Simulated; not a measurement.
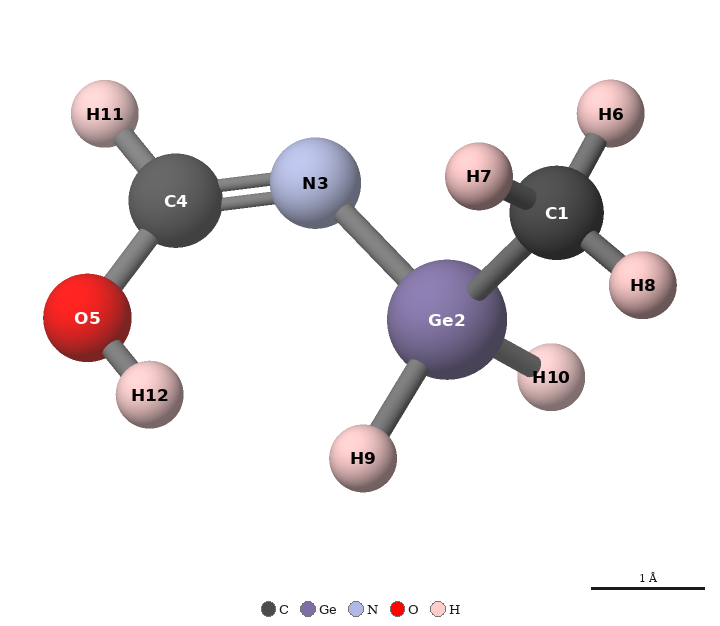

Orthographic view with a scale bar. Computed geometry: PBE0-D4/def2-TZVP optimisation. No frequency run is at hand to confirm it as a minimum.

Give an XYZ file in the frame of the picture: x to the right, y up, z towards the viewer, origin at the mean of the atomic positions.

```xyz
12
C2H7GeNO
C    1.62   0.44   1.21
Ge   0.65  -0.50  -0.18
N   -0.52   0.71  -0.95
C   -1.75   0.55  -1.07
O   -2.54  -0.49  -0.71
H    2.10   1.32   0.78
H    0.93   0.77   1.99
H    2.38  -0.20   1.65
H   -0.09  -1.73   0.43
H    1.57  -1.01  -1.30
H   -2.38   1.32  -1.53
H   -1.98  -1.17  -0.30
```

The PBE0-D4/def2-TZVP relaxation behind this (12 atoms in its input) took 45 s (wall time) on 4 threads of Arm Neoverse V1. The host was shared, so the time is rough. The program was a development build.
